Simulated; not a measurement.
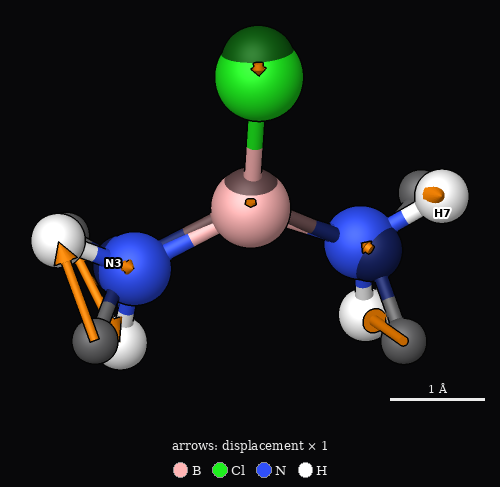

This is a relaxation of BN2H4Cl. The starting structure is drawn faded, the final one solid; orange arrows show the displacements, at their true length. The two geometries are superimposed by the best rigid fit.

The picture is a ball-and-stick view, seen at a tilt.

The run prepares the start of a later molecular dynamics calculation, from a guessed geometry.

Method: RKS B3LYP-D4/def2-SVP.

Input file:
```yaml
crystal:
  periodic: [false, false, false]
  atoms:
    - { symbol: B, position_ang: [0.0, 0.0, 0.0] }
    - { symbol: Cl, position_ang: [0.0, 0.0, 1.86] }
    - { symbol: "N", position_ang: [1.3423, 0.0, -0.775] }
    - { symbol: H, position_ang: [1.8089, -0.9179, -1.0268] }
    - { symbol: H, position_ang: [1.7937, 0.9179, -1.0532] }
    - { symbol: "N", position_ang: [-1.3423, 0.0, -0.775] }
    - { symbol: H, position_ang: [-2.0112, -0.8164, -0.6764] }
    - { symbol: H, position_ang: [-1.5914, 0.8164, -1.4036] }
basis:
  gaussian: { orbitals: def2-SVP }
hamiltonian:
  xc: b3lyp
  dispersion: d4
relax:
  f_tol: 0.02
  max_steps: 40
output:
  orbitals: {}
```

Run as
```bash
dft run input.yaml --threads 1 --pin off --max-ram 2048MiB --backend cpu --events-out ev --progress --plain --runs-dir out
```

### Atoms of which element are displaced furthest, and by how much?

Hydrogen: up to 1.31 Å, against 0.16 Å for chlorine.

### Describe the change and its energy.

The atom that moves furthest after the best rigid fit is H4 (1.31 Å). By element the largest moves are H 1.31 Å, Cl 0.16 Å, N 0.15 Å, B 0.09 Å. Among the contacts that change: B1–N3 1.550 → 1.409 Å, B1–Cl2 1.860 → 1.806 Å, N3–H4 1.060 → 1.012 Å. Bond angles that change, for instance: H4–N3–H5 120.0° → 114.3°, N3–B1–N6 120.0° → 124.7°, B1–N3–H4 120.0° → 123.7°. Among other motions, groups turn about B1–N3 by about 90°, B1–N6 by about 65°. After 12 geometry steps the energy has fallen by 223.0 kJ/mol. Largest force component: 2.4 eV/Å at the start, 0.0028 eV/Å at the end.

Time and hardware: the B3LYP-D4/def2-SVP relaxation behind this (8 atoms in its input) needed 29 s (wall time) on one thread of Intel Xeon Platinum 8581C (Emerald Rapids), with a peak memory of 0.17 GiB. The host was shared, so the time is rough. The program was a development build.
